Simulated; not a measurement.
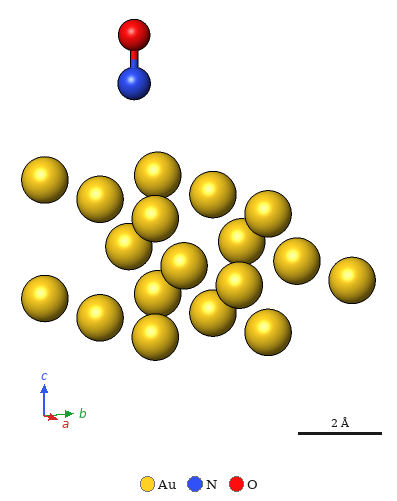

Starting frame of a dynamics run of NO on Au(110) (20 atoms in the cell). The picture is a ball-and-stick view of the simulation cell, with the vacuum cut short, seen slightly off an axis. Bonds to atoms that aren't drawn are left out.

Theory: DFT PBE, scalar-relativistic, plane waves, PAW.

The input:
```yaml
crystal:
  lattice:
    - [12.24, 0.0, 0.0]
    - [0.0, 5.769991, 0.0]
    - [0.0, 0.0, 15.884996]
  atoms:
    - { symbol: Au, position: [0.0, 0.0, 0.0629525] }
    - { symbol: Au, position: [0.3333333, 0.0, 0.0629525] }
    - { symbol: Au, position: [0.6666667, 0.0, 0.0629525] }
    - { symbol: Au, position: [0.0, 0.5, 0.0629525] }
    - { symbol: Au, position: [0.3333333, 0.5, 0.0629525] }
    - { symbol: Au, position: [0.6666667, 0.5, 0.0629525] }
    - { symbol: Au, position: [0.1666667, 0.25, 0.1537613] }
    - { symbol: Au, position: [0.5, 0.25, 0.1537613] }
    - { symbol: Au, position: [0.8333333, 0.25, 0.1537613] }
    - { symbol: Au, position: [0.1666667, 0.75, 0.1537613] }
    - { symbol: Au, position: [0.5, 0.75, 0.1537613] }
    - { symbol: Au, position: [0.8333333, 0.75, 0.1537613] }
    - { symbol: Au, position: [0.0, 0.0, 0.2445701] }
    - { symbol: Au, position: [0.3333333, 0.0, 0.2445701] }
    - { symbol: Au, position: [0.6666667, 0.0, 0.2445701] }
    - { symbol: Au, position: [0.0, 0.5, 0.2445701] }
    - { symbol: Au, position: [0.3333333, 0.5, 0.2445701] }
    - { symbol: Au, position: [0.6666667, 0.5, 0.2445701] }
    - { symbol: "N", position: [0.4974761, 0.0306218, 0.4360929] }
    - { symbol: O, position: [0.4974761, 0.0306218, 0.5103768] }
basis:
  ecutwfc: 420.0
kpoints:
  mp_grid: { grid: [1, 3, 1] }
hamiltonian:
  xc: pbe
scf:
  occupations: { method: fermi_dirac, width: 0.15 }
  lower_state_search: "off"
md:
  timestep: 1.5
  n_steps: 330
  ensemble: nve
  initial_velocities: zero
  seed: 351902
  initial_site_velocities:
    - { site: 18, velocity: [0.0, 0.0, -0.031059] }
    - { site: 19, velocity: [0.0, 0.0, -0.031059] }
  constraints: [{ sites: [0, 1, 2, 3, 4, 5] }]
```

Command:
```bash
dft run input.yaml --threads 4 --pin off --max-ram 10240MiB --backend cpu --events-out ev --progress --plain --runs-dir out
```

Question: Predict how the run goes.

Answer: The mean temperature in the second half is 656 K (standard deviation 63 K). The potential energy in the second half lies on average 15.5 meV per atom above the first frame. Root-mean-square distances from the starting positions over the second half, with the common drift of all atoms taken out: N 4.31 Å, O 4.22 Å, Au 0.14 Å. Against the typical shortest distance between atoms in the first frame, about 2.9 Å, the N and O atoms wander away from their sites and keep going, while the Au atoms only vibrate. 2 of the 14 free atoms end more than three quarters of that spacing from the start.

Along the run (each row but the first and the last is the mean over the interval that it begins):

```
time (fs)  potential energy (meV/atom)  T (K)
      0.0                          0.0    829
     61.5                         36.1    429
    123.0                         -0.6    834
    184.5                         17.2    638
    246.0                         23.4    570
    307.5                          9.3    725
    369.0                         14.8    665
    430.5                         14.6    666
    492.0                         18.5    624
```

The paths of the atoms:

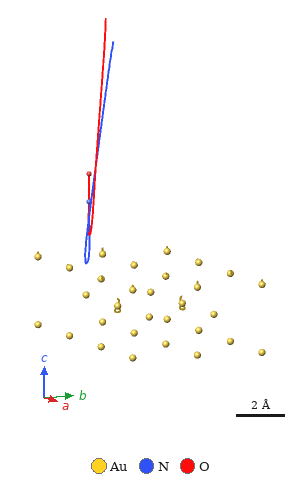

Limits of the set-up: the cell has an odd number of electrons but was run without spin polarisation; the k-point mesh may be coarse for a cell with partly filled bands; the periodic images lie only 5.8 Å apart, so the values are limited by the cell's size.

Cost: 40 min on 4 threads of Intel(R) Xeon(R) Platinum 8488C (Sapphire Rapids), on a shared host, peak memory 2.4 GiB.
